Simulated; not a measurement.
# Rb2Sr: a trial structure relaxed, part 3 of 4

Aim: relax Rb2Sr from this start, cubic Laves (C15) type (Fd-3m, No. 227), and see where it ends.

DFT PBE, scalar-relativistic, plane waves, PAW.

## Step 4: Full relaxation (candidate A)

Input file input.yaml:

```yaml
crystal:
  lattice:
    - [0.0, 5.9921744984, 5.9921744984]
    - [5.9921744984, 0.0, 5.9921744984]
    - [5.9921744984, 5.9921744984, 0.0]
  atoms:
    - { symbol: Rb, position: [0.125, 0.125, 0.125] }
    - { symbol: Rb, position: [0.625, 0.125, 0.125] }
    - { symbol: Rb, position: [0.125, 0.125, 0.625] }
    - { symbol: Rb, position: [0.125, 0.625, 0.125] }
    - { symbol: Sr, position: [0.5, 0.5, 0.5] }
    - { symbol: Sr, position: [0.75, 0.75, 0.75] }
basis:
  ecutwfc: 420
kpoints:
  mp_grid: { grid: [6, 6, 6] }
hamiltonian:
  xc: pbe
scf:
  occupations: { method: gaussian, width: 0.1 }
output:
  forces: true
  stress: true
  eigenvalues: true
relax:
  adjacent_minimum: "off"
  f_tol: 0.01
  max_steps: 80
  cell: { stress_tol: 0.05 }
```

Command:

```bash
$ dft run input.yaml --threads 1 --pin off --max-ram 2560MiB --backend cpu --events-out ev --progress --plain --runs-dir out
```

Standard output:

```text
Warning: RAYON_NUM_THREADS=1 ignored (pool sized by the plan → 1); use --threads N
Engine: dft, x86_64-unknown-linux-gnu
Pseudopotentials: kind: paw
Pseudopotential: Rb, paw, valence charge 9, recommended cutoff 420 eV (normal), Rb.paw
Pseudopotential: Sr, paw, valence charge 10, recommended cutoff 420 eV (normal), Sr.paw
Functional definition: PBE
  parameter kappa = 0.804
  parameter beta = 0.06672455060314922
  exchange = pbe_x(kappa = kappa, mu = beta*pi^2/3)
  correlation = pbe_c(beta = beta)
Crystal: 6 atoms, lattice volume = 430.312 Å³
Basis set: ecut = 420 eV, 8393 PW (Γ), exchange–correlation on 120×120×120 points (8 copies of the dense FFT grid, shifted against one another)
Bands: 34, of which v1, the nominal top of the filled ones, is band 28 counted from 1 (27 counted from 0)
Symmetry: 48 space group operations
Space group: Fd-3m (ITA 227), of the structure as read, at distance tolerance 7.5e-5 Å
k-points: 16 of 216
Non-local potential: Rb, projectors of the file, l = 0: 3, l = 1: 2, l = 2: 2
Non-local potential: Sr, projectors of the file, l = 0: 3, l = 1: 2, l = 2: 2
PAW form: soft (Blöchl's): semilocal exchange-correlation on the pseudo side does not see the compensation charge
PAW one-centre angular grid: Rb, 110 points (default); XC on 64 Gauss nodes
PAW one-centre angular grid: Sr, 110 points (default); XC on 64 Gauss nodes
Initial density: superposition of atomic densities (neutral atoms: chi_scale 0, normalization atom), corrected by the library's trained network
Initial wavefunctions: pseudopotential atomic-orbital guess
Functional: x = pbe(κ = 0.804, μ = 0.2195149727645171), c = pbe(β = 0.06672455060314922)
SCF iter   1: F=—  HF=-20156.688834 eV  |F-HF|=—  |Δ(HF+E_count)|=         —  Δρ=6.85e-4  dr2=2.41e-3  ethr=1.77e-3  ⟨swp⟩=10.9  Hψ=2749  notcnv=0
preconditioner: auto → Kerker (q_TF=auto, 1.942 Å⁻¹)  [metal: Δε(μ)=0.008 eV  Ē_g=1.669 eV  σ=0.100 eV  W_gap=0.04  n_scr=58 (ndim 8)  ℏωp=5.1 eV  f_vac=0.000  D(μ)=8.00/eV (n_scr^D=58)]
SCF iter   2: F=—  HF=-20156.691530 eV  |F-HF|=—  |Δ(HF+E_count)|=   2.70e-3  Δρ=4.33e-4  dr2=1.09e-3  ethr=4.30e-6  ⟨swp⟩=3.7  Hψ=1434  notcnv=0
SCF iter   3: F=—  HF=-20156.692133 eV  |F-HF|=—  |Δ(HF+E_count)|=   6.02e-4  Δρ=1.06e-4  dr2=1.06e-4  ethr=1.94e-6  ⟨swp⟩=2.0  Hψ=799  notcnv=0
SCF iter   4: F=—  HF=-20156.692157 eV  |F-HF|=—  |Δ(HF+E_count)|=   2.45e-5  Δρ=4.04e-5  dr2=2.74e-5  ethr=1.90e-7  ⟨swp⟩=1.9  Hψ=589  notcnv=0
SCF iter   5: F=—  HF=-20156.692451 eV  |F-HF|=—  |Δ(HF+E_count)|=   2.94e-4  Δρ=1.16e-5  dr2=1.96e-6  ethr=4.89e-8  ⟨swp⟩=2.2  Hψ=681  notcnv=0
SCF iter   6: F=-20156.692451 eV  HF=-20156.692451 eV  |F-HF|=8.18e-9  |Δ(HF+E_count)|=   1.21e-7  Δρ=3.12e-6  dr2=8.30e-8  ethr=1.79e-10  ⟨swp⟩=8.4  Hψ=3240  notcnv=0
SCF 1 converged in 6 iterations: F = -20156.692451 eV  dr2 = 8.30e-8
relax step   1: F+E_penalty+E_count = -20156.69245084 eV  Δ(F+E_penalty+E_count) = +0.000e0 eV  max|allowed force component| = 2.698e-18 eV/Å  Δτ_max = 0.0000 Å  P = +0.181 GPa  Ω = 430.312 Å³  (6 SCF iters, dr2 threshold 1.00e-7 eV, accepted)
Crystal: 6 atoms, lattice volume = 433.058 Å³
Initial density: handed on by an earlier stage of this run
Initial wavefunctions: those handed on with the density
iter 1 solved again at ethr=1.31e-7 eV; its pass at ethr=3.10e-3 eV (dr2=7.34e-5 eV) is discarded
SCF iter   1: F=—  HF=-20156.695280 eV  |F-HF|=—  |Δ(HF+E_count)|=         —  Δρ=3.37e-5  dr2=2.57e-5  ethr=1.31e-7  ⟨swp⟩=3.1  Hψ=3183  notcnv=0
preconditioner: auto → Kerker (q_TF=auto, 1.940 Å⁻¹)  [metal: Δε(μ)=0.007 eV  Ē_g=1.667 eV  σ=0.100 eV  W_gap=0.04  n_scr=58 (ndim 8)  ℏωp=5.0 eV  f_vac=0.000  D(μ)=7.97/eV (n_scr^D=58)]
SCF iter   2: F=—  HF=-20156.695279 eV  |F-HF|=—  |Δ(HF+E_count)|=   7.58e-7  Δρ=2.21e-5  dr2=1.41e-5  ethr=4.58e-8  ⟨swp⟩=1.1  Hψ=545  notcnv=0
SCF iter   3: F=—  HF=-20156.695276 eV  |F-HF|=—  |Δ(HF+E_count)|=   3.04e-6  Δρ=7.53e-6  dr2=2.82e-7  ethr=2.53e-8  ⟨swp⟩=3.1  Hψ=881  notcnv=0
SCF iter   4: F=-20156.695276 eV  HF=-20156.695276 eV  |F-HF|=2.56e-8  |Δ(HF+E_count)|=   7.58e-9  Δρ=1.88e-6  dr2=4.15e-8  ethr=1.47e-10  ⟨swp⟩=8.8  Hψ=2713  notcnv=0
SCF 2 converged in 4 iterations: F = -20156.695276 eV  dr2 = 4.15e-8
relax step   2: F+E_penalty+E_count = -20156.69527576 eV  Δ(F+E_penalty+E_count) = -2.825e-3 eV  max|allowed force component| = 1.214e-17 eV/Å  Δτ_max = 0.0000 Å  P = +0.149 GPa  Ω = 433.058 Å³  energy of the carried Pulay correction = -7.144e-6 eV  (4 SCF iters, dr2 threshold 8.23e-8 eV, accepted)
Crystal: 6 atoms, lattice volume = 446.203 Å³
Basis set: ecut = 420 eV, 8657 PW (Γ), exchange–correlation on 120×120×120 points (8 copies of the dense FFT grid, shifted against one another)
iter 1 solved again at ethr=1.14e-6 eV; its pass at ethr=3.10e-3 eV (dr2=6.40e-4 eV) is discarded
SCF iter   1: F=—  HF=-20156.701313 eV  |F-HF|=—  |Δ(HF+E_count)|=         —  Δρ=1.54e-4  dr2=5.66e-4  ethr=1.14e-6  ⟨swp⟩=3.1  Hψ=3204  notcnv=0
preconditioner: auto → Kerker (q_TF=auto, 1.930 Å⁻¹)  [metal: Δε(μ)=0.012 eV  Ē_g=1.668 eV  σ=0.100 eV  W_gap=0.07  n_scr=58 (ndim 8)  ℏωp=5.0 eV  f_vac=0.000  D(μ)=7.86/eV (n_scr^D=50)]
SCF iter   2: F=—  HF=-20156.701269 eV  |F-HF|=—  |Δ(HF+E_count)|=   4.47e-5  Δρ=1.02e-4  dr2=3.15e-4  ethr=1.01e-6  ⟨swp⟩=1.0  Hψ=544  notcnv=0
SCF iter   3: F=—  HF=-20156.701207 eV  |F-HF|=—  |Δ(HF+E_count)|=   6.21e-5  Δρ=2.89e-5  dr2=7.49e-6  ethr=5.63e-7  ⟨swp⟩=2.6  Hψ=749  notcnv=0
SCF iter   4: F=—  HF=-20156.701512 eV  |F-HF|=—  |Δ(HF+E_count)|=   3.06e-4  Δρ=6.03e-6  dr2=4.97e-7  ethr=1.34e-8  ⟨swp⟩=3.2  Hψ=920  notcnv=0
SCF iter   5: F=-20156.701512 eV  HF=-20156.701512 eV  |F-HF|=9.82e-9  |Δ(HF+E_count)|=   3.91e-8  Δρ=2.09e-6  dr2=4.59e-8  ethr=9.93e-11  ⟨swp⟩=10.1  Hψ=2911  notcnv=0
SCF 3 converged in 5 iterations: F = -20156.701512 eV  dr2 = 4.59e-8
relax step   3: F+E_penalty+E_count = -20156.70151236 eV  Δ(F+E_penalty+E_count) = -6.237e-3 eV  max|allowed force component| = 5.204e-18 eV/Å  Δτ_max = 0.0000 Å  P = +0.007 GPa  Ω = 446.203 Å³  energy of the carried Pulay correction = -4.072e-5 eV  (5 SCF iters, dr2 threshold 5.56e-8 eV, accepted)
Initial wavefunctions: pseudopotential atomic-orbital guess (no wavefunctions were taken with the density)
iter 1 solved again at ethr=6.76e-8 eV; its pass at ethr=3.10e-3 eV (dr2=3.78e-5 eV) is discarded
SCF iter   1: F=—  HF=-20156.701255 eV  |F-HF|=—  |Δ(HF+E_count)|=         —  Δρ=6.52e-6  dr2=6.47e-8  ethr=6.76e-8  ⟨swp⟩=6.8  Hψ=5239  notcnv=0
preconditioner: auto → Kerker (q_TF=auto, 1.930 Å⁻¹)  [metal: Δε(μ)=0.010 eV  Ē_g=1.668 eV  σ=0.100 eV  W_gap=0.06  n_scr=58 (ndim 8)  ℏωp=5.0 eV  f_vac=0.000  D(μ)=7.88/eV (n_scr^D=50)]
SCF iter   2: F=—  HF=-20156.701557 eV  |F-HF|=—  |Δ(HF+E_count)|=   3.02e-4  Δρ=3.54e-6  dr2=3.03e-8  ethr=1.16e-10  ⟨swp⟩=2.9  Hψ=1055  notcnv=0
SCF iter   3: F=—  HF=-20156.701557 eV  |F-HF|=—  |Δ(HF+E_count)|=   6.88e-8  Δρ=5.97e-7  dr2=3.24e-9  ethr=5.41e-11  ⟨swp⟩=2.6  Hψ=973  notcnv=0
SCF iter   4: F=—  HF=-20156.701557 eV  |F-HF|=—  |Δ(HF+E_count)|=   1.32e-9  Δρ=1.78e-7  dr2=2.34e-10  ethr=5.79e-12  ⟨swp⟩=3.0  Hψ=932  notcnv=0
SCF iter   5: F=-20156.701557 eV  HF=-20156.701557 eV  |F-HF|=3.64e-12  |Δ(HF+E_count)|=  1.09e-10  Δρ=4.28e-8  dr2=2.40e-11  ethr=1.00e-12  ⟨swp⟩=6.1  Hψ=2093  notcnv=0
SCF 4 converged in 5 iterations: F = -20156.701557 eV  dr2 = 2.40e-11
relax step   4: F+E_penalty+E_count = -20156.70155661 eV  Δ(F+E_penalty+E_count) = -4.425e-5 eV  max|allowed force component| = 9.637e-18 eV/Å  Δτ_max = 0.0000 Å  P = +0.007 GPa  Ω = 446.203 Å³  stress off target by 7.29e-3 GPa  SCF on the basis re-selected at this cell (its energy is not comparable with the rows above)  (5 SCF iters)
basis re-selected at this cell: Δ(F+E_penalty+E_count) = -4.425e-5 eV, ΔP = +0.000 GPa vs the last step (what re-selecting the basis moved, of the pressure what is left beyond the Pulay correction that the steps carried, after the strain that the cell walked since its last selection, with what the two solves' SCF thresholds leave and, on support functions, any second-order correction that the steps lacked; it is no measure of the basis error at this ecutwfc). This SCF's stress stands 7.29e-3 GPa from its target on what of the cell is left free (relax.cell.stress_tol is 5.00e-2 GPa) and its largest allowed force component is 9.64e-18 eV/Å (relax.f_tol is 1.00e-2 eV/Å): within both
SCF converged after 5 iterations
Free energy (F): -20156.701557 eV
Harris-Foulkes:  -20156.701557 eV  (|F-HF|=3.64e-12)
Internal energy: -20156.662164 eV  (E = F + TS)
E sigma→0 (E₀):  -20156.681860 eV
Entropy (-TS):   -0.039393 eV (-6.565 meV/atom)
Fermi energy:    2.979799 eV
--- Per-component energies (eV) ---
  E_band       = -762.755389
  E_kinetic    = 1242.041265
  E_local      = -4401.478134  (includes V_loc(G=0)·N_el)
  E_nonlocal   = 1101.393310
  E_hartree    = 1190.948500
  E_xc         = -857.923199
  E_vxc        = -857.054393  (∫ρ·V_xc dr)
  E_paw        = -15861.663656  (= ΣΔE_a)
  E_vpaw       = -229.554528  (= ΣTr[D̂ρ^β])
  E_aug_tail   = -0.000006  (compensation charges beyond the density's cutoff)
  E_ewald      = -2569.980243
  E_smearing   = -0.039393  (= −TS)
  E_closure    = 0.000000  (closes the sum)
  Σ components = -20156.701557   (vs F -20156.701557, Δ=0.00e0)
--- Forces (eV/Å), atoms counted from 1 ---
  atom   1  Rb     0.00000000    -0.00000000     0.00000000
  atom   2  Rb     0.00000000    -0.00000000    -0.00000000
  atom   3  Rb     0.00000000    -0.00000000    -0.00000000
  atom   4  Rb     0.00000000    -0.00000000     0.00000000
  atom   5  Sr    -0.00000000    -0.00000000    -0.00000000
  atom   6  Sr     0.00000000     0.00000000    -0.00000000
  max |Σ_I F_I| component: 6.94e-18 eV/Å
--- Stress (GPa, compression-positive) ---
        0.007290       0.000000       0.000000
        0.000000       0.007290      -0.000000
        0.000000      -0.000000       0.007290
  P = ⅓ Tr σ = 0.0073 GPa (0.073 kbar)
--- Band table (eV; the first three rows and the last of 16) ---
  k-point 0: bands = ["-34.6260", "-34.6257", "-25.7402", "-25.7167", "-25.7167", "-25.7167", "-16.5586", "-16.5586", "-16.5586", "-16.5538", "-16.5538", "-16.5538", "-10.1412", "-9.9255", "-9.9255", "-9.9255", "-9.8514", "-9.8514", "-9.7266", "-9.7266", "-9.7266", "-9.7227", "-9.7227", "-9.7227", "0.3638", "3.0724", "3.1426", "3.1426", "3.1426", "3.6245", "3.6245", "3.6245", "3.6459", "3.8470"]
  k-point 1: bands = ["-34.6260", "-34.6257", "-25.7390", "-25.7179", "-25.7167", "-25.7167", "-16.5587", "-16.5587", "-16.5585", "-16.5539", "-16.5537", "-16.5537", "-10.1259", "-9.9229", "-9.9186", "-9.9186", "-9.8477", "-9.8477", "-9.7472", "-9.7352", "-9.7352", "-9.7252", "-9.7252", "-9.7227", "0.4707", "2.6089", "2.9693", "3.1493", "3.1493", "3.5711", "3.5711", "3.6253", "3.7245", "3.7245"]
  k-point 2: bands = ["-34.6260", "-34.6257", "-25.7362", "-25.7207", "-25.7167", "-25.7167", "-16.5589", "-16.5589", "-16.5583", "-16.5542", "-16.5535", "-16.5535", "-10.0910", "-9.9119", "-9.9051", "-9.9051", "-9.8328", "-9.8328", "-9.7982", "-9.7645", "-9.7645", "-9.7254", "-9.7254", "-9.7227", "0.7780", "1.9275", "2.7653", "3.1629", "3.1629", "3.3936", "3.3936", "3.7654", "3.8898", "3.8898"]
  k-point 15: bands = ["-34.6258", "-34.6258", "-25.7285", "-25.7285", "-25.7167", "-25.7167", "-16.5593", "-16.5593", "-16.5562", "-16.5562", "-16.5531", "-16.5531", "-9.9921", "-9.9921", "-9.8618", "-9.8618", "-9.8262", "-9.8262", "-9.8095", "-9.8095", "-9.7677", "-9.7677", "-9.7369", "-9.7369", "1.5844", "1.5844", "2.1778", "2.1778", "3.2860", "3.2860", "3.8126", "3.8126", "4.1325", "4.1325"]
--- Relaxed structure (3 steps of the walk, 3 accepted, 1 SCFs on fresh bases) ---
  F+E_penalty+E_count = -20156.70155661 eV   max|allowed force component| = 9.637e-18 eV/Å   (the final SCF, on the basis selected at the relaxed cell)
  cell:  # Å, volume = 446.2032 Å³
    - [-5.676562905397743e-34, 6.065047681750636, 6.065047681750636]
    - [6.065047681750636, -9.80859116332401e-34, 6.065047681750636]
    - [6.065047681750636, 6.065047681750636, 1.1544202262029069e-34]
  atoms:
    - { symbol: Rb, position: [0.125, 0.125, 0.125] }
    - { symbol: Rb, position: [0.6249999999999999, 0.125, 0.125] }
    - { symbol: Rb, position: [0.125, 0.125, 0.6249999999999999] }
    - { symbol: Rb, position: [0.125, 0.6249999999999999, 0.125] }
    - { symbol: Sr, position: [0.5, 0.5, 0.5] }
    - { symbol: Sr, position: [0.7499999999999999, 0.7499999999999999, 0.7499999999999999] }
```

Wall time 82 s (1 thread of AMD EPYC 7R43 (Zen 3), shared host); peak memory 0.7 GiB.

Step by step:

| step | energy from step 1 (eV/cell) | largest force component (eV/Å) | pressure (GPa) | volume (Å³) |
| --- | --- | --- | --- | --- |
| 1 | 0.0000 | 0.0000 | 0.18 | 430.31 |
| 2 | -0.0028 | 0.0000 | 0.15 | 433.06 |
| 3 | -0.0091 | 0.0000 | 0.01 | 446.20 |
| 4 | -0.0091 | 0.0000 | 0.01 | 446.20 |

Step 1 is the start. Step 4 repeats the geometry before it on a plane-wave basis chosen anew for that cell, so its energy need not be comparable with the rows above.

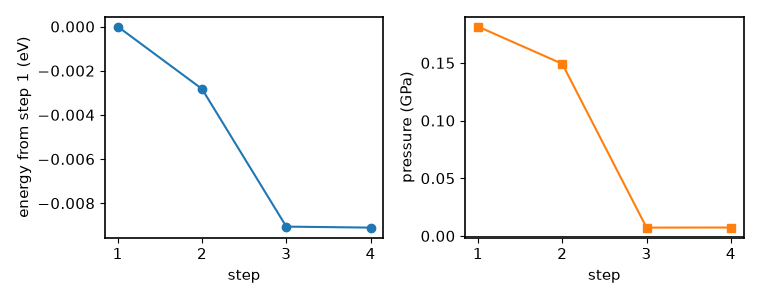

Energy and pressure along the relaxation.

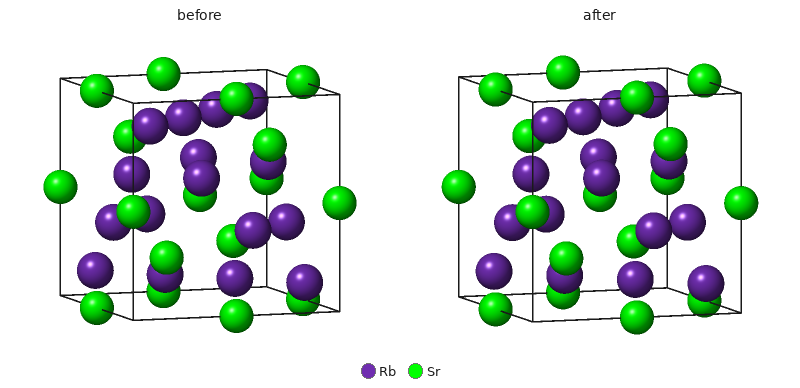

Before and after, at one scale.

Lengths and angles in the start's conventional setting:

|  | before | after | change |
| --- | --- | --- | --- |
| a (Å) | 11.984 | 12.130 | +1.2 % |
| b (Å) | 11.984 | 12.130 | +1.2 % |
| c (Å) | 11.984 | 12.130 | +1.2 % |
| volume (Å³/atom) | 71.72 | 74.37 | +3.7 % |
| shortest distance (Å) | 4.237 | 4.289 | +1.2 % |
| space group (0.01 Å) | Fd-3m | Fd-3m | same |

Forces and stress were held to the start's 48 operations: a distortion of lower symmetry was not tested.

## Step 5: Stability test: the unmoved cell on a coarse mesh (candidate A)

input.yaml, as its differences from that of step 4:

```diff
@@ -2,5 +2,5 @@
   lattice:
-    - [0.0, 5.9921744984, 5.9921744984]
-    - [5.9921744984, 0.0, 5.9921744984]
-    - [5.9921744984, 5.9921744984, 0.0]
+    - [0.0, 6.0650476818, 6.0650476818]
+    - [6.0650476818, 0.0, 6.0650476818]
+    - [6.0650476818, 6.0650476818, 0.0]
   atoms:
@@ -15,3 +15,3 @@
 kpoints:
-  mp_grid: { grid: [6, 6, 6] }
+  mp_grid: { grid: [4, 4, 4] }
 hamiltonian:
@@ -24,6 +24 @@
   eigenvalues: true
-relax:
-  adjacent_minimum: "off"
-  f_tol: 0.01
-  max_steps: 80
-  cell: { stress_tol: 0.05 }
```

Command:

```bash
$ dft run input.yaml --threads 1 --pin off --max-ram 2560MiB --backend cpu --events-out ev --progress --plain --runs-dir out
```

Standard output (excerpt; [...] marks lines left out):

```text
[...]
SCF converged after 6 iterations
Free energy (F): -20156.661456 eV
[...]
E sigma→0 (E₀):  -20156.635248 eV
Entropy (-TS):   -0.052418 eV (-8.736 meV/atom)
Fermi energy:    2.947398 eV
[...]
--- Forces (eV/Å), atoms counted from 1 ---
  atom   1  Rb     0.00000000    -0.00000000    -0.00000000
  atom   2  Rb     0.00000000     0.00000000     0.00000000
  atom   3  Rb     0.00000000    -0.00000000     0.00000000
  atom   4  Rb     0.00000000     0.00000000    -0.00000000
  atom   5  Sr    -0.00000000    -0.00000000    -0.00000000
  atom   6  Sr     0.00000000     0.00000000     0.00000000
[...]
--- Stress (GPa, compression-positive) ---
        0.020134      -0.000000       0.000000
       -0.000000       0.020134      -0.000000
        0.000000      -0.000000       0.020134
  P = ⅓ Tr σ = 0.0201 GPa (0.201 kbar)
--- Band table (eV; the first three rows and the last of 8) ---
[...]
```

Run time: 11 s. Hardware: 1 thread of AMD EPYC 7R43 (Zen 3), shared host; peak memory 0.61 GiB.

(Part 3 of 4 ends here.)
